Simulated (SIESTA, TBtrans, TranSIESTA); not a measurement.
## Pt chain with one Ti atom in line as built, then relaxed: current against bias, fitted and tested on a withheld row

System: Pt chain with one Ti atom in line as built, then relaxed, 12 Pt and 1 Ti in the cell. Cell as run: a = 9.000, b = 9.000, c = 30.967 Å, angles 90.0, 90.0, 90.0°, 13 atoms.

Method: LDA, numerical atomic orbitals (DZP), PseudoDojo norm-conserving files converted to PSML; open system by non-equilibrium Green functions (SIESTA 5.4.2, TranSIESTA 5.4.2 and TBtrans 5.4.2). No spin polarisation was allowed, although thin structures of Pt and Ti can carry moments. Spin-orbit coupling is left out.

Current through one cell, both spins, from the zero-bias transmission.

The table, with one value held back:

```
bias (V)  current (μA)
       0           0.0
    0.25          25.8
     0.5          51.4
    0.75          75.9
       1             ?
    1.25         120.9
     1.5         141.3
```

Fit the rows given and predict the current at bias = 1 V.

**Law.** With a transmission fixed at zero bias and a window split evenly, the current is odd in the bias: the first term is the conductance and the next ones follow the change of the transmission across the window. In symbols, I = c1 V + c3 V³ + c5 V⁵, with current in μA.

**Fit.** Least squares on 5 rows gives c1 = 104.016, c3 = -5.3236 and c5 = 0.42605.

```
bias (V)  computed     fit  computed − fit
    0.25      25.8   25.92           -0.12
     0.5      51.4   51.36            0.04
    0.75      75.9   75.87            0.03
    1.25     120.9  120.92           -0.02
     1.5     141.3  141.29            0.01
```

In this fit the linear term is a conductance of 1.34 G₀ (G₀ = 77.48 μS).

**Prediction.** At bias = 1 V the law predicts 99.12 μA. The computed value is 98.9 μA, 0.22 below the prediction (0.2 % of it). The row lies between fitted rows, so this is an interpolation. The miss is 3.6 times the rms residual of the fit, 0.06.

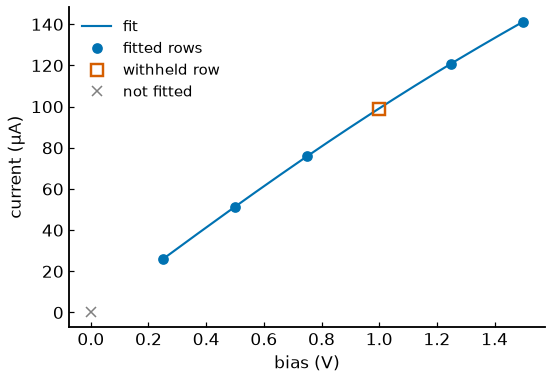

The rows, the fitted law and the withheld row.

Measured cost of this study's runs, whether or not they are used above (TBtrans, transmission, LDA, TiPt12, 13 atoms, k-mesh 1×1×2, basis DZP, transverse mesh 1×1): 6 runs, 2.4 s each, on 4 MPI ranks of Arm Neoverse V2, shared host.

Each time is that of one step. Some steps read the files of earlier runs, which need not all be listed here.

[Logs are printed without paths, hosts, clocks, repeated set-up lines and the standing remarks that a program may print on its own settings, such as how far it seeks lower states.]

[Hosts, paths, dates, database ids (printed as entryN), source tags and the programs' standing remarks are cut or masked in the printed files.]
